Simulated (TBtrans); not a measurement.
# Eigenchannels: C₃ chain between two Re chains

The transmission of a C₃ chain between two Re chains is taken apart here into eigenchannels, independent ways through the junction (PBE in SIESTA and TBtrans, DZP basis). They are numbered by size at each energy, so that one number can stand for different waves at different energies. Spin–orbit coupling is left out. Both spins are treated alike.

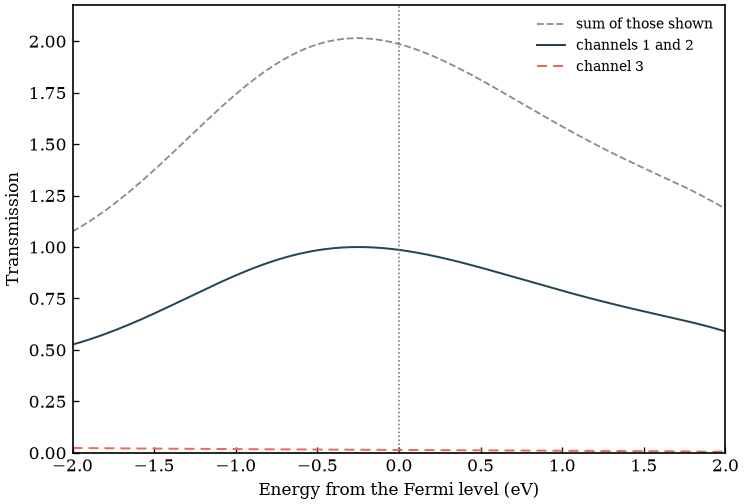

At the Fermi level channel 1, channel 2 and channel 3 pass 0.99, 0.99 and 0.01 of an electron wave for each spin. The leads are straight, evenly spaced chains, which a free chain of such atoms needn't be.

Unless a measurement is named, the values are calculated.

Run time: 2.9 s on 4 MPI ranks of Arm Neoverse V1, shared host (TBtrans, transmission, PBE, Re4C, 15 atoms, k-mesh 1×1×2, basis DZP, transverse mesh 1×1). The earlier runs whose files it reads are not counted.
